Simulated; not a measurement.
# Band structure of honeycomb ZnO bilayer

Honeycomb ZnO bilayer, with a = 3.333 Å in the plane. These bands were computed with PBE (a plane-wave cutoff of 420 eV and 18 × 18 × 1 k-points). Zero is the top of the valence band.

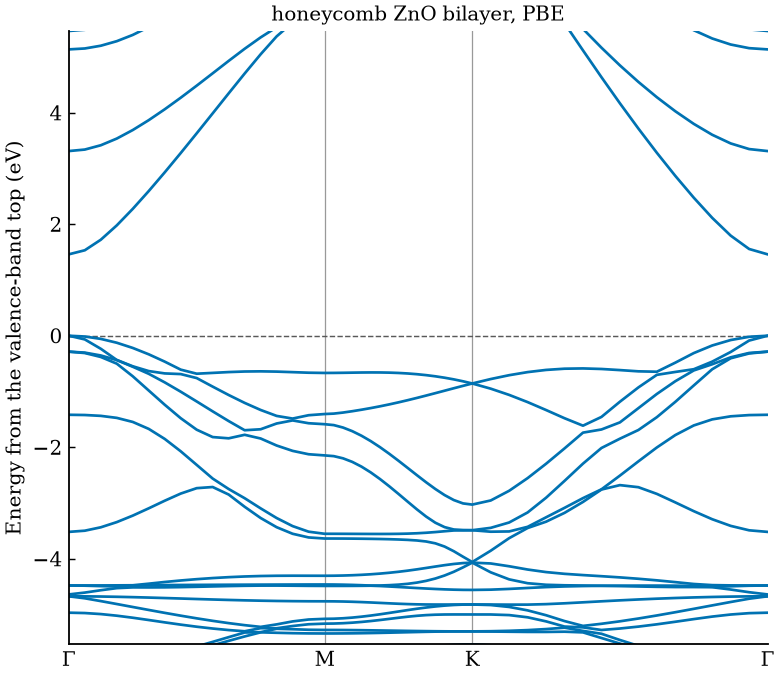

Both band edges lie at Γ on this path. The smallest gap on the path, 1.46 eV, is a vertical one to within 0.01 eV. PBE as a rule gives too small a gap, so the measured one is probably larger.

Cost of the run (SCF, bands and DOS, PBE-D3(BJ), ZnO, 4 atoms, k-mesh 18×18×1, cutoff 420 eV): 25 s of wall time on 2 threads of Arm Neoverse N1, shared host.
